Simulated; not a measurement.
H3NOSi

| atom | x (Å) | y (Å) | z (Å) |
| --- | --- | --- | --- |
| N | -1.2445 | -0.5459 | -0.2263 |
| Si | 0.2023 | 0.1639 | -0.2934 |
| O | 1.1269 | 0.2951 | 1.0796 |
| H | -1.8208 | -0.6300 | -1.0719 |
| H | 1.0416 | 0.8083 | -1.3535 |
| H | 0.6946 | -0.0914 | 1.8654 |

These are results of an electronic-structure code, RKS PBE/def2-SVP, not measurements.

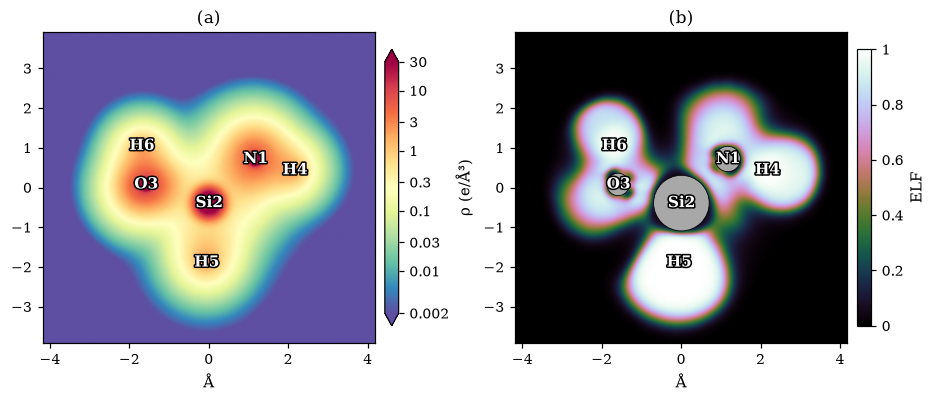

Figure 1. (a) electron density; (b) electron localisation function on the molecular plane. Grey discs cover the atomic cores in the ELF map.

**What do the fields say about this system?**

The plane passes through N, Si, O and H nuclei.
Si–N (1.61 Å): the density is about 1.3 e/Å³ at the midpoint; the ELF peaks at about 0.85 between the atoms (a polar covalent bond).
Si–O (1.66 Å): ρ is about 1.1 e/Å³ halfway; the ELF peaks at about 0.85 between the atoms; a polar covalent bond.
O–H (0.98 Å): ρ is about 3.6 e/Å³ halfway; the ELF climbs to about 1 towards the hydrogen, as it does in any bond to H (a covalent bond by its length).
N–H (1.03 Å): the density is about 2.6 e/Å³ at the midpoint; the ELF climbs to about 1 towards the hydrogen (a covalent bond by its length).
Si–H (1.50 Å): the density is about 0.76 e/Å³ at the midpoint; the ELF climbs to about 1 towards the hydrogen.
The ELF also peaks beside O3 and N1, away from the bonds: lone-pair regions.

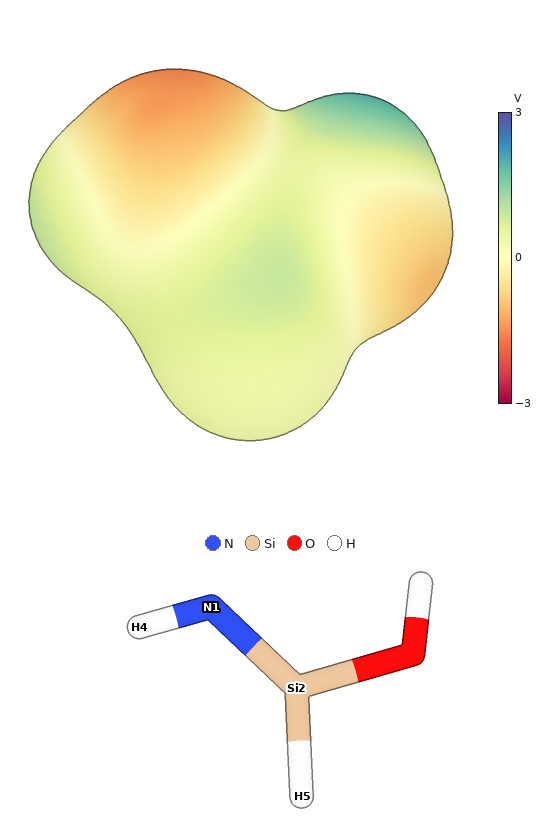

Figure 2. The molecular electrostatic potential painted on the density surface at 0.001 e/bohr³, seen across its widest extent; red is negative and blue positive. The bare structure is drawn below in the same view.

**Describe the electrostatic potential map.**

The most negative region (about −1.6 V, or −37 kcal/mol for a unit charge) lies over N1, the most positive (about +2.0 V, or +46 kcal/mol for a unit charge) over H6. N1 is a likely acceptor of a hydrogen bond.

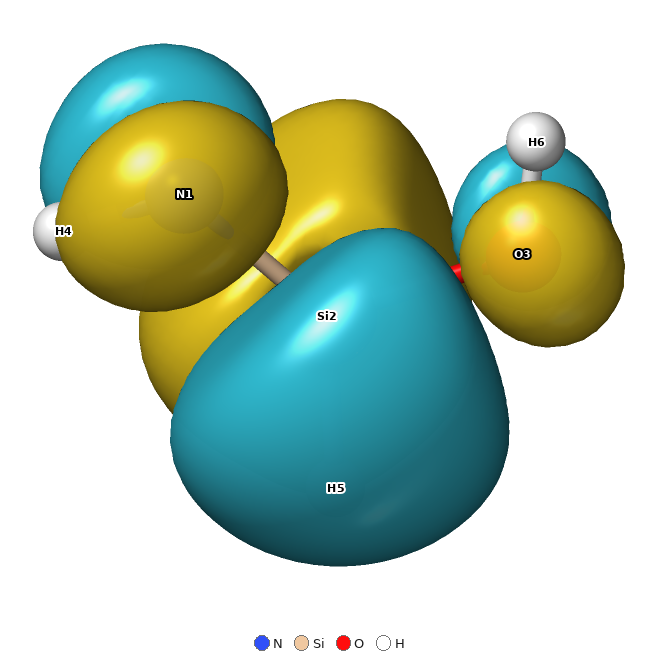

Figure 3. The LUMO at ±0.08 Å⁻³ᐟ² (yellow and cyan are the two phases), seen at a tilt.

**Where does this orbital lie, and at what energy?**

It lies mainly on Si2 (about 60 %), N1 (about 25 %) and O3 (about 10 %); it changes sign across the molecular plane (π type); π-antibonding (a node) across N1–Si2. Its energy is −1.29 eV.

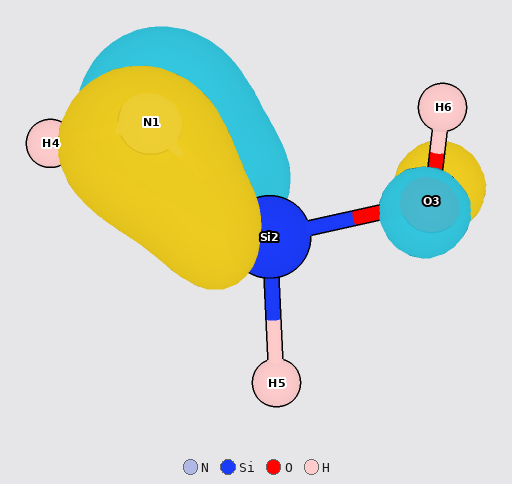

Figure 4. One frontier orbital at ±0.2 Å⁻³ᐟ² (yellow and cyan are the two phases), seen at a tilt.

**Which orbital is it: HOMO or LUMO?**

The HOMO, at −5.92 eV. Its weight (Hirshfeld) is mainly on N1 (about 60 %), Si2 (about 25 %) and O3 (about 10 %); it changes sign across the molecular plane (π type); π-bonding across N1–Si2; π-antibonding (a node) across Si2–O3.

The PBE/def2-SVP relaxation behind this (6 atoms in its input) took 10 s (wall time) on one thread of Arm Neoverse V2, with a peak memory of 0.13 GiB. Launch command: `dft run input.yaml --threads 1 --pin off --max-ram 2048MiB --backend cpu --events-out ev --progress --plain --runs-dir out`. The host was shared with other jobs. The program was a development build.
